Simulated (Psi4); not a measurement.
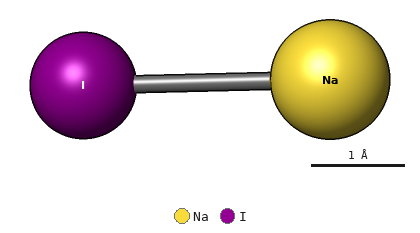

*The structure as given in the input (ball-and-stick view, seen at a tilt). Sticks mark near contacts.*

Bond lengths as drawn: I–Na 2.71 Å.

## Run report: NaI, geometry relaxation (part 1 of 3)

NaI (Sodium Iodide), computed with TPSS/def2-TZVP, RKS, core potentials def2 (Psi4 1.11).

The geometry comes from this level: PBE0-D4/def2-TZVP.

### Log
```
Psi4 1.11 release

gradient() will perform analytic gradient computation.

   => Loading Basis Set <=

    Name: DEF2-TZVP
    Role: ORBITAL
    Keyword: BASIS

    !!!  WARNING: ECP capability is in beta. Please check occupations closely.  !!!

         ---------------------------------------------------------
                                   SCF
                              RKS Reference
                        1 Threads,   1525 MiB Core
         ---------------------------------------------------------

  ==> Geometry <==

    Molecular point group: c1
    Full point group: C_inf_v

    Geometry (in Angstrom), charge = 0, multiplicity = 1:

       Center              X                  Y                   Z               Mass
    ------------   -----------------  -----------------  -----------------  -----------------
         NA           0.000000000000     0.000000000000    -2.298168270216    22.989769282000
         I            0.000000000000     0.000000000000     0.416331729784   126.904471900000

  Running in c1 symmetry.

  Rotational constants: A = ************  B =      0.11754  C =      0.11754 [cm^-1]
  Rotational constants: A = ************  B =   3523.79728  C =   3523.79728 [MHz]
  Nuclear repulsion =   53.609774519893172

  Charge       = 0
  Multiplicity = 1
  Electrons    = 36
  Nalpha       = 18
  Nbeta        = 18

  ==> Algorithm <==

  SCF Algorithm Type is PK.
  DIIS enabled.
  MOM disabled.
  Fractional occupation disabled.
  Guess Type is SAD.
  Energy threshold   = 1.00e-08
  Density threshold  = 1.00e-08
  Integral threshold = 1.00e-12

  ==> Primary Basis <==

  Basis Set: DEF2-TZVP
    Blend: DEF2-TZVP
    Number of shells: 28
    Number of basis functions: 82
    Number of Cartesian functions: 94
    Spherical Harmonics?: true
    Max angular momentum: 3

  Core potential: DEF2-TZVP
    Number of shells: 4
    Number of ECP primitives: 29
    Number of ECP core electrons: 28
    Max angular momentum: 3

  ==> DFT Potential <==

   => LibXC <=

    Version 7.1.2

   => Composite Functional: TPSS <=

    TPSS Meta-GGA XC Functional

    Deriv               =              1
    GGA                 =           TRUE
    Meta                =           TRUE

    Exchange Hybrid     =          FALSE
    MP2 Hybrid          =          FALSE

   => Exchange Functionals <=

    1.0000   XC_MGGA_X_TPSS

   => Correlation Functionals <=

    1.0000   XC_MGGA_C_TPSS

   => LibXC Density Thresholds  <==

    XC_MGGA_C_TPSS:  1.00E-15
    XC_MGGA_X_TPSS:  1.00E-15

   => Molecular Quadrature <=

    Radial Scheme          =       TREUTLER
    Pruning Scheme         =           NONE
    Nuclear Scheme         =       TREUTLER

    Blocking Scheme        =         OCTREE
    BS radius alpha        =              1
    Pruning alpha          =              1
    Radial Points          =             99
    Spherical Points       =            590
    Total Points           =         111372
    Total Blocks           =           1016
    Max Points             =            256
    Max Functions          =             81
    Weights Tolerance      =       1.00E-15

  ==> Integral Setup <==

  Using in-core PK algorithm.
   Calculation information:
      Number of atoms:                   2
      Number of AO shells:              28
      Number of primitives:             56
      Number of atomic orbitals:        94
      Number of basis functions:        82

      Integral cutoff                 1.00e-12
      Number of threads:                 1

  Performing in-core PK
  Using 11583812 doubles for integral storage.
  We computed 74822 shell quartets total.
  Whereas there are 82621 unique shell quartets.

  ==> DiskJK: Disk-Based J/K Matrices <==

    J tasked:                  Yes
    K tasked:                   No
    wK tasked:                  No
    Memory [MiB]:              673
    Schwarz Cutoff:          1E-12

  Cached 100.0% of DFT collocation blocks in 0.460 [GiB].

  Minimum eigenvalue in the overlap matrix is 4.7688243596E-03.
  Reciprocal condition number of the overlap matrix is 1.2004673680E-03.
    Using symmetric orthogonalization.

  ==> Pre-Iterations <==

  SCF Guess: Superposition of Atomic Densities via on-the-fly atomic UHF (no occupation information).

   -------------------------
    Irrep   Nso     Nmo
   -------------------------
     A         82      82
   -------------------------
    Total      82      82
   -------------------------

  ==> Iterations <==

                        Total Energy        Delta E     RMS |[F,P]|

   @RKS iter SAD:  -457.54926630013114   -4.57549e+02   0.00000e+00
   @RKS iter   1:  -459.58765158268363   -2.03839e+00   1.13331e-02 ADIIS/DIIS
   @RKS iter   2:  -457.17009255784347    2.41756e+00   2.14367e-02 ADIIS/DIIS
   @RKS iter   3:  -459.93845191571768   -2.76836e+00   3.26401e-03 ADIIS/DIIS
   @RKS iter   4:  -459.95428538669938   -1.58335e-02   2.83397e-03 ADIIS/DIIS
   @RKS iter   5:  -459.97573412776848   -2.14487e-02   6.55313e-04 ADIIS/DIIS
   @RKS iter   6:  -459.97779723153747   -2.06310e-03   5.30784e-05 DIIS
   @RKS iter   7:  -459.97780328530968   -6.05377e-06   2.59209e-05 DIIS
   @RKS iter   8:  -459.97780539512740   -2.10982e-06   4.85495e-06 DIIS
   @RKS iter   9:  -459.97780549915990   -1.04032e-07   9.65924e-07 DIIS
   @RKS iter  10:  -459.97780550267305   -3.51315e-09   6.60571e-08 DIIS
   @RKS iter  11:  -459.97780550268925   -1.62004e-11   9.18135e-09 DIIS
  Energy and wave function converged.

  ==> Post-Iterations <==

   Electrons on quadrature grid:
      Ntotal   =   35.9999994273 ; deviation = -5.727e-07

    Orbital Energies [Eh]
    ---------------------

    Doubly Occupied:

       1A    -38.185413     2A     -6.564639     3A     -4.616002
       4A     -4.613574     5A     -4.613574     6A     -2.153875
       7A     -1.731868     8A     -1.730880     9A     -1.730880
      10A     -1.728764    11A     -1.728761    12A     -1.102700
      13A     -1.102700    14A     -1.101375    15A     -0.555709
      16A     -0.203548    17A     -0.181982    18A     -0.181982

    Virtual:

      19A     -0.083174    20A     -0.009647    21A     -0.009647
      22A      0.015515    23A      0.030036    24A      0.119057
      25A      0.119057    26A      0.142623    27A      0.160207
      28A      0.160207    29A      0.162944    30A      0.166413
      31A      0.166413    32A      0.223883    33A      0.223883
      34A      0.272787    35A      0.272788    36A      0.312965
      37A      0.320077    38A      0.383139    39A      0.383139
      40A      0.684741    41A      0.816792    42A      0.887921
      43A      0.887921    44A      0.901901    45A      0.901902
      46A      0.904488    47A      0.904488    48A      0.973639
      49A      0.973640    50A      1.005554    51A      1.005554
      52A      1.048340    53A      1.127145    54A      1.127145
      55A      1.148735    56A      1.195368    57A      1.195368
      58A      1.380244    59A      1.393621    60A      1.393640
      61A      1.466617    62A      1.466617    63A      1.542117
      64A      3.057619    65A      3.057641    66A      3.058009
      67A      3.058009    68A      3.068958    69A      3.068958
      70A      3.083957    71A      3.412696    72A      4.270374
      73A      5.570428    74A      5.570429    75A      5.581100
      76A      5.581100    77A      5.630283    78A     34.443137
      79A     34.443137    80A     34.518504    81A     42.686440
      82A    118.150881

    Final Occupation by Irrep:
              A
    DOCC [    18 ]
    NA   [    18 ]
    NB   [    18 ]

  @RKS Final Energy:  -459.97780550268925

   => Energetics <=

    Nuclear Repulsion Energy =             53.6097745198931719
    One-Electron Energy =                -854.6073502718245436
    Two-Electron Energy =                 377.6367404275393369
    DFT Exchange-Correlation Energy =     -36.6169701782972723
    Empirical Dispersion Energy =           0.0000000000000000
    VV10 Nonlocal Energy =                  0.0000000000000000
    Total Energy =                       -459.9778055026892503

Computation Completed

Properties will be evaluated at   0.000000,   0.000000,   0.000000 [a0]

Properties computed using the SCF density matrix

 Multipole Moments:

 ------------------------------------------------------------------------------------
     Multipole            Electronic (a.u.)      Nuclear  (a.u.)        Total (a.u.)
 ------------------------------------------------------------------------------------

 L = 1.  Multiply by 2.5417464519 to convert [e a0] to [Debye]
 Dipole X            :         -0.0000000            0.0000000           -0.0000000
 Dipole Y            :         -0.0000000            0.0000000           -0.0000000
 Dipole Z            :         24.6648246          -28.1031712           -3.4383465
 Magnitude           :                                                    3.4383465

 ------------------------------------------------------------------------------------

	total time  =          9 seconds =       0.15 minutes

         ------------------------------------------------------------
                                   SCF GRAD
         ------------------------------------------------------------

  ==> Geometry <==

    Molecular point group: c1
    Full point group: C_inf_v

    Geometry (in Angstrom), charge = 0, multiplicity = 1:

       Center              X                  Y                   Z               Mass
    ------------   -----------------  -----------------  -----------------  -----------------
         NA           0.000000000000     0.000000000000    -2.298168270216    22.989769282000
         I            0.000000000000     0.000000000000     0.416331729784   126.904471900000

  Nuclear repulsion =   53.609774519893172

  ==> Basis Set <==

  Basis Set: DEF2-TZVP
    Blend: DEF2-TZVP
    Number of shells: 28
    Number of basis functions: 82
    Number of Cartesian functions: 94
    Spherical Harmonics?: true
    Max angular momentum: 3

  Core potential: DEF2-TZVP
    Number of shells: 4
    Number of ECP primitives: 29
    Number of ECP core electrons: 28
    Max angular momentum: 3

  ==> DirectJKGrad: Integral-Direct SCF Gradients <==

    Gradient:                    1
    J tasked:                  Yes
    K tasked:                   No
    wK tasked:                  No
    Integrals threads:           1
    Schwarz Cutoff:          1E-12

   => Molecular Quadrature <=

    Radial Scheme          =       TREUTLER
    Pruning Scheme         =           NONE
    Nuclear Scheme         =       TREUTLER

    Blocking Scheme        =         OCTREE
    BS radius alpha        =              1
    Pruning alpha          =              1
    Radial Points          =             99
    Spherical Points       =            590
    Total Points           =         111372
    Total Blocks           =           1016
    Max Points             =            256
    Max Functions          =             81
    Weights Tolerance      =       1.00E-15

  -Total Gradient:
     Atom            X                  Y                   Z
    ------   -----------------  -----------------  -----------------
       1       -0.000000000000    -0.000000000025     0.001608554362
       2        0.000000000001     0.000000000024    -0.001636084766

	total time  =          5 seconds =       0.08 minutes

    			-----------------------------------------

    			 OPTKING 3.0: for geometry optimizations

    			        with contributions from

    			-----------------------------------------

	                            ===> Fragment 1 <==

	 Z (Atomic Numbers)          Masses                          Geom
	      11.000000            22.989769          0.00000000  0.00000000 -4.34290862
	      53.000000            126.904472         0.00000000  0.00000000  0.78675295

	 - Coordinate -           - BOHR/RAD -       - ANG/DEG -
	 R(1,2)           =         5.129662           2.714500

	        --- Internal Coordinate Step in ANG or DEG, aJ/ANG or AJ/DEG ---
	-------------------------------------------------------------------------------
	           Coordinate      Previous         Force          Change          New
	           ----------      --------        ------          ------        ------
	               R(1,2)       2.71450        0.01337        0.01420       2.72870
	-------------------------------------------------------------------------------

	                                 ==> Convergence Check <==

	Measures of convergence in internal coordinates in au.

	Criteria marked as inactive (o), active & met (*), and active & unmet ( ).

	----------------------------------------------------------------------------------------------~
	   Step    Total Energy     Delta E     Max Force     RMS Force      Max Disp      RMS Disp   ~
	----------------------------------------------------------------------------------------------~
	  Convergence Criteria              o    1.50e-05 *    1.00e-05 *    6.00e-05 *    4.00e-05 *~
	----------------------------------------------------------------------------------------------~
	     1    -459.97780550   -4.60e+02 o    1.62e-03      1.62e-03      2.68e-02      2.68e-02    ~
	----------------------------------------------------------------------------------------------

Next Geometry in Ang
	Fragment 1 (Ang)

	   Na   0.0000000000   0.0000000000  -2.3052675979
	    I   0.0000000000   0.0000000000   0.4234310575

    Structure for next step:
    Molecular point group: c1
    Full point group: C_inf_v

    Geometry (in Angstrom), charge = 0, multiplicity = 1:

    NA           0.000000000000     0.000000000000    -2.310189231421
    I            0.000000000000     0.000000000000     0.418509423923

gradient() will perform analytic gradient computation.

  ==> Geometry <==

    Molecular point group: c1
    Full point group: C_inf_v

    Geometry (in Angstrom), charge = 0, multiplicity = 1:
```

Run time: the Psi4 run behind this (2 atoms in its input) took 47 s of wall time on one thread of Intel Xeon at 2.7 GHz. Command: `psi4 -n 1 job.in job.out`. The host was shared, so the time is rough.
